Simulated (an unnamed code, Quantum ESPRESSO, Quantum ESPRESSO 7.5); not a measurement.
# From contact to tunnelling: vacuum gaps between two Pb(111) faces

Wanted: T at the Fermi level along a series, and its decay constant, for vacuum gaps between two Pb(111) faces.

Main program and level: Quantum ESPRESSO 7.5; plane-wave DFT, PBE, GBRV ultrasoft pseudopotentials (cross-check by the unnamed code with PAW datasets).

### 1. The structure

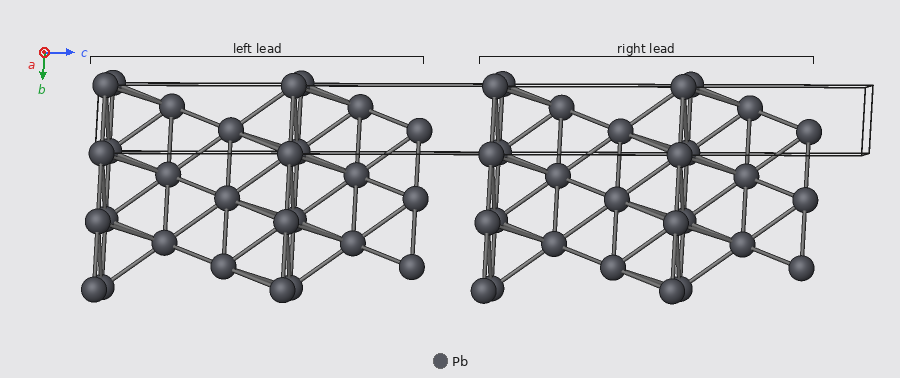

The starting structure, seen from the side, with the c axis across the page (lead dark grey). 1×3×1 cells are drawn. Some periodic images of atoms are drawn too.

The cell holds 12 atoms: 12 Pb. Its edges and angles: a = 3.557 Å, b = 3.557 Å, c = 35.445 Å, α = 90.0°, β = 90.0°, γ = 60.0°. It derives from Pb. Regions: left lead, 6 atoms (6 Pb); right lead, 6 atoms (6 Pb). The structure is stacked along c, and the current runs across the ab planes.

### 2. Ground state, 3.5 Å

One periodic cell holds a stretch of lead, the junction and more lead; the atoms stay as built.

The input, j0.scf.in:

```
&control
  prefix = 'j0.scf'
  outdir = './out'
  pseudo_dir = './pseudo'
  calculation = 'scf'
  tprnfor = .true.
/
&system
  ibrav = 0
  nat = 12
  ntyp = 1
  ecutwfc = 40
  ecutrho = 200
  occupations = 'smearing'
  smearing = 'mv'
  degauss = 0.01
/
&electrons
  conv_thr = 1e-07
  mixing_beta = 0.25
  electron_maxstep = 120
  mixing_mode = 'local-TF'
/
ATOMIC_SPECIES
  Pb  207.2000  pb_pbe_v1.uspp.F.UPF
CELL_PARAMETERS angstrom
  3.55674710936833 0.00000000000000 0.00000000000000
  1.77837355468417 3.08023335154985 0.00000000000000
  0.00000000000000 0.00000000000000 35.44479039426199
ATOMIC_POSITIONS crystal
  Pb  0.000000000000 0.000000000000 0.000000000000
  Pb  0.333333333000 0.333333333000 0.081932262026
  Pb  0.666666667000 0.666666667000 0.163864524051
  Pb  0.000000000000 0.000000000000 0.245796786077
  Pb  0.333333333000 0.333333333000 0.327729048102
  Pb  0.666666667000 0.666666667000 0.409661310128
  Pb  0.000000000000 0.000000000000 0.508406427847
  Pb  0.333333333000 0.333333333000 0.590338689872
  Pb  0.666666667000 0.666666667000 0.672270951898
  Pb  0.000000000000 0.000000000000 0.754203213923
  Pb  0.333333333000 0.333333333000 0.836135475949
  Pb  0.666666667000 0.666666667000 0.918067737974
K_POINTS automatic
  8 8 1 0 0 0
```

Started as:

```console
OMP_NUM_THREADS=1 mpirun -n 4 pw.x -nk 4 -in j0.scf.in > j0.scf.out
```

Output:

```text
Program PWSCF v.7.5 starts
[citation notice left out]

     Parallel version (MPI & OpenMP), running on       4 processor cores
     Number of MPI processes:                 4
     Threads/MPI process:                     1

     MPI processes distributed on     1 nodes
[...]
Current dimensions of program PWSCF are:
     Max number of different atomic species (ntypx) = 10
     Max number of k-points (npk) =  40000
     Max angular momentum in pseudopotentials (lmaxx) =  4
     Message from routine setup:
     using ibrav=0 with symmetry is DISCOURAGED, use correct ibrav instead

     K-points division:     npool     =       4
     Subspace diagonalization in iterative solution of the eigenvalue problem:
     a serial algorithm will be used

     G-vector sticks info
     --------------------
     sticks:   dense  smooth     PW     G-vecs:    dense   smooth      PW
     Sum         625     499    151               124945    89819   15457

     Using Slab Decomposition

     bravais-lattice index     =            0
     lattice parameter (alat)  =       6.7213  a.u.
     unit-cell volume          =    2620.5088 (a.u.)^3
     number of atoms/cell      =           12
     number of atomic types    =            1
     number of electrons       =       168.00
     number of Kohn-Sham states=          101
     kinetic-energy cutoff     =      40.0000  Ry
     charge density cutoff     =     200.0000  Ry
     scf convergence threshold =      1.0E-07
     mixing beta               =       0.2500
     number of iterations used =            8  local-TF  mixing
     Exchange-correlation= SLA  PW   PBE  PBE
                           (   1   4   3   4   0   0   0)

     celldm(1)=   6.721278  celldm(2)=   0.000000  celldm(3)=   0.000000
     celldm(4)=   0.000000  celldm(5)=   0.000000  celldm(6)=   0.000000

     crystal axes: (cart. coord. in units of alat)
               a(1) = (   1.000000   0.000000   0.000000 )
               a(2) = (   0.500000   0.866025   0.000000 )
               a(3) = (   0.000000   0.000000   9.965508 )

     reciprocal axes: (cart. coord. in units 2 pi/alat)
               b(1) = (  1.000000 -0.577350  0.000000 )
               b(2) = (  0.000000  1.154701  0.000000 )
               b(3) = (  0.000000  0.000000  0.100346 )

     PseudoPot. # 1 for Pb read from file:
     ./pseudo/pb_pbe_v1.uspp.F.UPF
     Pseudo is Ultrasoft + core correction, Zval = 14.0
     Generated by new atomic code, or converted to UPF format
     Using radial grid of  899 points,  6 beta functions with:
                l(1) =   0
                l(2) =   0
                l(3) =   1
                l(4) =   1
                l(5) =   2
                l(6) =   2
     Q(r) pseudized with  6 coefficients,  rinner =    1.000   1.000   1.000
                                                       1.000   1.000

     atomic species   valence    mass     pseudopotential
     Pb               14.00   207.20000     Pb( 1.00)

      6 Sym. Ops. (no inversion) found

   Cartesian axes

     site n.     atom                  positions (alat units)
         1        Pb     tau(   1) = (   0.0000000   0.0000000   0.0000000  )
         2        Pb     tau(   2) = (   0.5000000   0.2886751   0.8164966  )
         3        Pb     tau(   3) = (   1.0000000   0.5773503   1.6329932  )
         4        Pb     tau(   4) = (   0.0000000   0.0000000   2.4494897  )
         5        Pb     tau(   5) = (   0.5000000   0.2886751   3.2659863  )
         6        Pb     tau(   6) = (   1.0000000   0.5773503   4.0824829  )
         7        Pb     tau(   7) = (   0.0000000   0.0000000   5.0665281  )
         8        Pb     tau(   8) = (   0.5000000   0.2886751   5.8830247  )
         9        Pb     tau(   9) = (   1.0000000   0.5773503   6.6995213  )
        10        Pb     tau(  10) = (   0.0000000   0.0000000   7.5160179  )
        11        Pb     tau(  11) = (   0.5000000   0.2886751   8.3325145  )
        12        Pb     tau(  12) = (   1.0000000   0.5773503   9.1490110  )

     number of k points=    10  Marzari-Vanderbilt smearing, width (Ry)=  0.0100
                       cart. coord. in units 2pi/alat
        k(    1) = (   0.0000000   0.0000000   0.0000000), wk =   0.0312500
        k(    2) = (   0.0000000   0.1443376   0.0000000), wk =   0.1875000
        k(    3) = (   0.0000000   0.2886751   0.0000000), wk =   0.1875000
        k(    4) = (   0.0000000   0.4330127   0.0000000), wk =   0.1875000
        k(    5) = (   0.0000000  -0.5773503   0.0000000), wk =   0.0937500
        k(    6) = (   0.1250000   0.2165064   0.0000000), wk =   0.1875000
        k(    7) = (   0.1250000   0.3608439   0.0000000), wk =   0.3750000
        k(    8) = (   0.1250000  -0.6495191   0.0000000), wk =   0.3750000
        k(    9) = (   0.2500000  -0.7216878   0.0000000), wk =   0.1875000
        k(   10) = (   0.2500000  -0.5773503   0.0000000), wk =   0.1875000

     Dense  grid:   124945 G-vectors     FFT dimensions: (  32,  32, 320)

     Smooth grid:    89819 G-vectors     FFT dimensions: (  27,  27, 270)

     Estimated max dynamical RAM per process >     287.09 MB

     Estimated total dynamical RAM >       1.03 GB

     Check: negative core charge=   -0.000009

     Initial potential from superposition of free atoms

     starting charge     167.9718, renormalised to     168.0000

     negative rho (up, down):  1.935E-01 0.000E+00
     Starting wfcs are  108 randomized atomic wfcs

     total cpu time spent up to now is        3.0 secs

     per-process dynamical memory:   165.5 Mb

     Self-consistent Calculation

     iteration #  1     ecut=    40.00 Ry     beta= 0.25
     Davidson diagonalization with overlap
     ethr =  1.00E-02,  avg # of iterations =  2.1

     Threshold (ethr) on eigenvalues was too large:
     Diagonalizing with lowered threshold

     Davidson diagonalization with overlap
     ethr =  1.96E-05,  avg # of iterations =  6.1

     negative rho (up, down):  1.931E-01 0.000E+00

     total cpu time spent up to now is       20.7 secs

     total energy              =   -1969.89024901 Ry
     estimated scf accuracy    <       0.03831152 Ry

     iteration #  2     ecut=    40.00 Ry     beta= 0.25
[...]
negative rho (up, down):  1.925E-01 0.000E+00

[...]
total energy              =   -1969.88022049 Ry
     estimated scf accuracy    <       0.02640837 Ry

     iteration #  3     ecut=    40.00 Ry     beta= 0.25
[...]
negative rho (up, down):  1.941E-01 0.000E+00

[...]
-6.7124  -6.7124  -6.7088  -6.7072  -6.7072  -6.7066  -6.7066  -6.7041
    -6.6931  -6.6931  -6.6926  -6.6926  -6.6879  -6.6879  -6.6866  -6.6866
    -6.6693  -6.6693  -6.6691  -6.6691  -6.6168  -6.6168  -6.6165  -6.6165
    -6.6030  -6.6030  -6.5899  -6.5899  -6.5865  -6.5865  -6.5734  -6.5734
    -6.5609  -6.5609  -6.5458  -6.5458  -6.5224  -6.5224  -6.4999  -6.4999
    -6.4958  -6.4958  -6.4893  -6.4893  -1.0887  -0.9946  -0.8703  -0.6174
    -0.4617  -0.0259   0.1716   0.7598   0.9720   1.6222   1.8014   2.1709
     6.4117   7.0447   7.2025   8.6655   8.8254  10.7299  10.9173  13.0479
    13.2866  15.4141  15.6568  15.6568  15.7257  15.7257  15.7497  15.8224
    15.8224  15.9971  15.9971  16.1044  16.1044  16.3749  16.3749  16.4935
    16.4936  16.8045  16.8046  16.9011  16.9012

          k = 0.0000 0.1443 0.0000 ( 11195 PWs)   bands (ev):

    -6.7688  -6.7685  -6.7484  -6.7433  -6.7428  -6.7373  -6.7360  -6.7294
    -6.7231  -6.7182  -6.7167  -6.7145  -6.7145  -6.7111  -6.7100  -6.7032
    -6.7006  -6.6960  -6.6943  -6.6900  -6.6897  -6.6888  -6.6874  -6.6839
    -6.6834  -6.6815  -6.6767  -6.6735  -6.6654  -6.6636  -6.6630  -6.6612
    -6.6602  -6.6578  -6.6424  -6.6401  -6.6352  -6.6275  -6.6248  -6.6170
    -6.6105  -6.6012  -6.5992  -6.5938  -6.5908  -6.5855  -6.5766  -6.5726
    -6.5657  -6.5597  -6.5549  -6.5468  -6.5357  -6.5201  -6.5190  -6.5142
    -6.5111  -6.5007  -6.4914  -6.4882  -0.8349  -0.7410  -0.6174  -0.3653
    -0.2113   0.2213   0.4159   0.9952   1.2032   1.8360   2.0093   2.3628
     6.7066   7.3142   7.4657   8.8808   9.0298  10.8592  11.0264  12.8875
    13.1923  13.3551  13.4356  13.6099  13.7659  14.0391  14.2383  14.4804
    14.6401  14.7738  14.8461  15.0178  15.0652  15.1573  15.2047  15.2949
    15.4569  15.6441  15.6893  15.8976  16.0628

          k = 0.0000 0.2887 0.0000 ( 11168 PWs)   bands (ev):

    -6.8097  -6.8071  -6.7865  -6.7712  -6.7665  -6.7539  -6.7376  -6.7369
    -6.7324  -6.7251  -6.7194  -6.7140  -6.7083  -6.7002  -6.6978  -6.6967
    -6.6923  -6.6912  -6.6907  -6.6865  -6.6771  -6.6735  -6.6711  -6.6662
    -6.6605  -6.6546  -6.6436  -6.6330  -6.6299  -6.6286  -6.6260  -6.6235
    -6.6089  -6.6084  -6.5998  -6.5965  -6.5934  -6.5928  -6.5854  -6.5828
    -6.5774  -6.5740  -6.5722  -6.5654  -6.5650  -6.5622  -6.5595  -6.5555
    -6.5547  -6.5523  -6.5506  -6.5470  -6.5431  -6.5410  -6.5393  -6.5315
    -6.5183  -6.4957  -6.4889  -6.4827  -0.0803   0.0121   0.1329   0.3794
     0.5274   0.9445   1.1299   1.6726   1.8697   2.4363   2.5948   2.8932
     7.5466   8.0008   8.2060   9.2162   9.2873   9.8209  10.2988  10.4149
    10.6723  10.7091  10.8818  11.0521  11.3604  11.8320  12.1860  12.2495
    12.3413  12.5631  13.2067  13.5283  13.6307  13.7724  13.9906  14.0347
    14.2218  14.3541  14.6537  14.8809  14.8903

          k = 0.0000 0.4330 0.0000 ( 11222 PWs)   bands (ev):

    -6.8501  -6.8450  -6.8202  -6.8018  -6.7951  -6.7758  -6.7674  -6.7617
    -6.7557  -6.7499  -6.7396  -6.7363  -6.7352  -6.7261  -6.7171  -6.7155
    -6.7109  -6.7108  -6.7047  -6.7035  -6.7001  -6.6946  -6.6851  -6.6764
    -6.6714  -6.6590  -6.6524  -6.6404  -6.6372  -6.6073  -6.5876  -6.5830
    -6.5811  -6.5677  -6.5650  -6.5565  -6.5518  -6.5470  -6.5449  -6.5331
    -6.5294  -6.5263  -6.5202  -6.5154  -6.5145  -6.5133  -6.5123  -6.5073
    -6.5043  -6.5028  -6.5001  -6.4985  -6.4969  -6.4913  -6.4896  -6.4876
    -6.4854  -6.4788  -6.4720  -6.4714   1.1094   1.1925   1.3068   1.5166
     1.6674   1.9854   2.2072   2.5407   2.8274   3.0867   3.3307   3.4391
     7.4137   7.5415   7.7190   7.8848   8.0440   8.1758   8.2501   8.4112
     8.9984   9.1933   9.2355   9.6345   9.8113   9.9851  10.3643  11.2445
    11.7217  12.6196  12.6577  12.7370  12.7694  12.9064  13.1158  13.2011
    13.2815  13.3657  13.8517  14.0452  14.5019

          k = 0.0000-0.5774 0.0000 ( 11234 PWs)   bands (ev):

    -6.8667  -6.8599  -6.8340  -6.8100  -6.8085  -6.7889  -6.7882  -6.7751
    -6.7648  -6.7587  -6.7562  -6.7434  -6.7420  -6.7353  -6.7329  -6.7235
    -6.7224  -6.7183  -6.7148  -6.7137  -6.7101  -6.7057  -6.6924  -6.6833
    -6.6825  -6.6741  -6.6721  -6.6541  -6.6457  -6.6061  -6.5852  -6.5679
    -6.5614  -6.5601  -6.5451  -6.5411  -6.5341  -6.5239  -6.5181  -6.5167
    -6.5092  -6.5068  -6.5036  -6.5033  -6.5008  -6.4955  -6.4896  -6.4855
    -6.4775  -6.4775  -6.4749  -6.4728  -6.4701  -6.4638  -6.4633  -6.4595
    -6.4595  -6.4552  -6.4487  -6.4469   2.2390   2.2565   2.3024   2.3741
     2.4372   2.5864   2.6812   2.9189   3.0150   3.3057   3.3615   3.5139
     6.3931   6.5638   6.7178   7.1536   7.2926   7.3056   7.5835   7.7098
     7.9222   8.0303   8.2131   8.2389  10.7761  10.8280  11.2550  11.3566
    11.5110  11.6581  12.2369  12.3498  12.4635  12.6005  12.6993  12.8683
    12.9009  13.0633  13.5573  13.7474  14.3620

          k = 0.1250 0.2165 0.0000 ( 11205 PWs)   bands (ev):

    -6.7685  -6.7666  -6.7638  -6.7607  -6.7453  -6.7408  -6.7344  -6.7319
    -6.7293  -6.7272  -6.7107  -6.7102  -6.7069  -6.7052  -6.6975  -6.6968
    -6.6928  -6.6886  -6.6846  -6.6825  -6.6773  -6.6722  -6.6692  -6.6679
    -6.6658  -6.6637  -6.6563  -6.6486  -6.6481  -6.6409  -6.6353  -6.6319
    -6.6308  -6.6264  -6.6254  -6.6214  -6.6174  -6.6150  -6.6147  -6.6120
    -6.5993  -6.5850  -6.5843  -6.5755  -6.5739  -6.5722  -6.5702  -6.5680
    -6.5610  -6.5606  -6.5559  -6.5450  -6.5417  -6.5290  -6.5265  -6.5193
    -6.5124  -6.4998  -6.4969  -6.4935  -0.3301  -0.2370  -0.1151   0.1339
     0.2839   0.7077   0.8957   1.4540   1.6526   2.2469   2.4070   2.7271
     7.2776   7.8212   7.9561   9.2133   9.3247  10.7503  10.8236  11.6597
    11.6947  11.7172  11.8228  11.8383  11.9475  12.1041  12.5171  12.5895
    12.6569  12.7232  13.0381  13.5434  13.7305  13.8605  14.0229  14.2300
    14.3311  14.4781  14.6022  14.9706  14.9798

[...]
the Fermi energy is    10.3994 ev

!    total energy              =   -1969.88418010 Ry
     estimated scf accuracy    <       0.00000004 Ry
     smearing contrib. (-TS)   =      -0.00197818 Ry
     internal energy E=F+TS    =   -1969.88220192 Ry

     The total energy is F=E-TS. E is the sum of the following terms:
     one-electron contribution =    -437.47322520 Ry
     hartree contribution      =     342.04942976 Ry
     xc contribution           =    -760.41640067 Ry
     ewald contribution        =   -1114.04200580 Ry

     convergence has been achieved in   8 iterations

     negative rho (up, down):  1.973E-01 0.000E+00

     Forces acting on atoms (cartesian axes, Ry/au):

     atom    1 type  1   force =     0.00000000    0.00000000   -0.00043278
     atom    2 type  1   force =     0.00000000    0.00000000   -0.00004181
     atom    3 type  1   force =     0.00000000    0.00000000   -0.00030434
     atom    4 type  1   force =     0.00000000    0.00000000    0.00170303
     atom    5 type  1   force =     0.00000000    0.00000000    0.00321159
     atom    6 type  1   force =     0.00000000    0.00000000    0.00685706
     atom    7 type  1   force =     0.00000000    0.00000000   -0.00684942
     atom    8 type  1   force =     0.00000000    0.00000000   -0.00320923
     atom    9 type  1   force =     0.00000000    0.00000000   -0.00168857
     atom   10 type  1   force =     0.00000000    0.00000000    0.00030183
     atom   11 type  1   force =     0.00000000    0.00000000    0.00003871
     atom   12 type  1   force =     0.00000000    0.00000000    0.00041395

     Total force =     0.010993     Total SCF correction =     0.001291
     SCF correction compared to forces is large: reduce conv_thr to get better values

[...]
=------------------------------------------------------------------------------=
   JOB DONE.
=------------------------------------------------------------------------------=
```

Run time: 99 s. Hardware: 4 MPI ranks of Arm Neoverse V2, shared host; peak memory 1.2 GiB.

Read from the output:

* free energy: -26801.6396 eV
* Fermi energy: 10.40 eV

The run needed 8 iterations to bring the estimated error under 1e-07 Ry; the largest force on any atom, held or free, is 0.18 eV/Å.

(Continued in part 2 of 4.)

[Logs are printed without paths, hosts, clocks, repeated set-up lines and the standing remarks that a program may print on its own settings, such as how far it seeks lower states.]

[Hosts, paths, dates, database ids (printed as entryN), source tags and the programs' standing remarks are cut or masked in the printed files.]

[Maps of the electrostatic potential energy from the unnamed code leave out the sawtooth potential of an applied field or a dipole correction, so their vacuum need not be flat; planar profiles and work functions include it.]
